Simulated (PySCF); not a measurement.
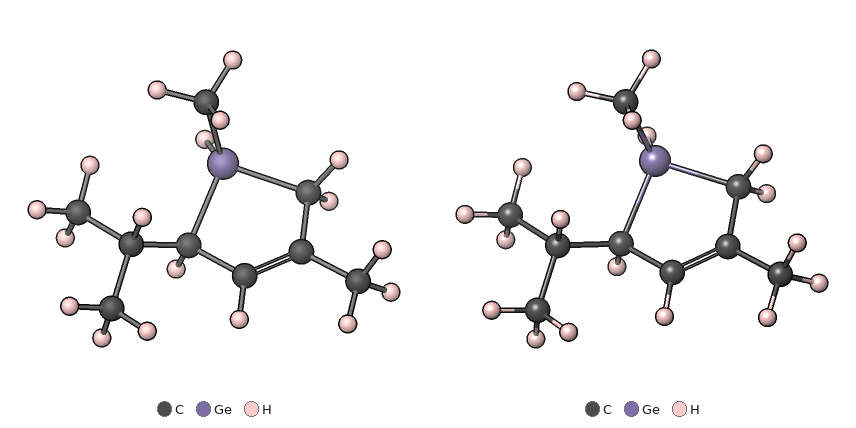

The same structure drawn twice, from different directions.

The computed structure is the end point of a PBE0-D3(BJ)/def2-SVP optimisation. No frequency run is at hand to confirm it as a minimum.

> Which formula does it have?

C₉H₁₈Ge, 28 atoms: 9 carbon, 18 hydrogen and 1 germanium.

> Name functional groups in it.

Among them: alkene.

> Which point group does it belong to?

C1.

Cost: the PBE0-D3(BJ)/def2-SVP geometry optimisation behind this (28 atoms in its input) took 9.5 min of wall time on one thread of AMD EPYC, with a peak memory of 1.1 GiB. The host was shared with other jobs, which can slow a run.
